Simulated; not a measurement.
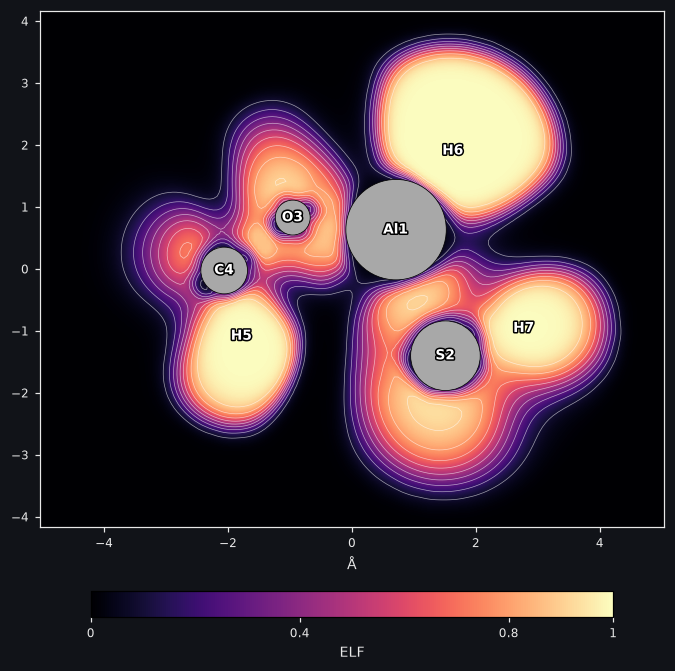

*CH$_{5}$AlOS. Electron localisation function on the plane of atoms S2, Al1 and H6. Grey discs cover the atomic cores.*

The reactant side of a reaction path; geometry: PBE0-D4/def2-TZVP.

Level of theory: RKS PBE0-D4/def2-TZVPP.

Input

```
crystal:
  periodic: [false, false, false]
  atoms:
    - {symbol: Al, position_ang: [-0.048194, -1.225188, -0.291255]}
    - {symbol: S, position_ang: [1.699362, -0.711506, -1.498066]}
    - {symbol: O, position_ang: [-0.779666, -0.004084, 0.598872]}
    - {symbol: C, position_ang: [-0.557389, 1.362483, 0.793065]}
    - {symbol: H, position_ang: [0.313398, 1.731839, 0.237136]}
    - {symbol: H, position_ang: [-0.635564, -2.680451, -0.228174]}
    - {symbol: H, position_ang: [1.834082, -1.974780, -1.937349]}
    - {symbol: H, position_ang: [-0.392786, 1.567429, 1.855758]}
    - {symbol: H, position_ang: [-1.433244, 1.934259, 0.470013]}
basis:
  gaussian: {orbitals: def2-TZVPP}
hamiltonian: {xc: pbe0, dispersion: d4}
output: {orbitals: {seedname: orbitals}}
```

Run with:

```sh
dft run in.yaml --threads 4 --pin off --events-out ev --progress --plain --max-ram 9574MiB
```

Describe what can be read from this map.

Answer. The section cuts through Al, S, O, C and H sites.
C–O (1.40 Å): the ELF peaks at about 0.85 between the atoms; a shared but strongly polarised pair.
Al–O (1.68 Å): the ELF peaks at about 0.85 in the valence shell of O, 0.6 Å from its nucleus, and is about 0.45 at the midpoint.
Al–S (2.18 Å): the ELF peaks at about 0.90 in the valence shell of S, 1.0 Å from its nucleus, and is about 0.90 at the midpoint.
C–H (1.10 Å): the ELF climbs to about 1 towards the hydrogen, as it does in any bond to H; an ordinary covalent bond to hydrogen.
S–H (1.34 Å): the ELF climbs to about 1 towards the hydrogen.
The ELF also peaks beside S2 and O3, away from the bonds: lone-pair regions.

The PBE0-D4/def2-TZVPP run behind this (9 atoms in its input) took 1.8 s (wall time) on 4 threads of Arm Neoverse V2. The host was shared with other jobs. The program was a development build.
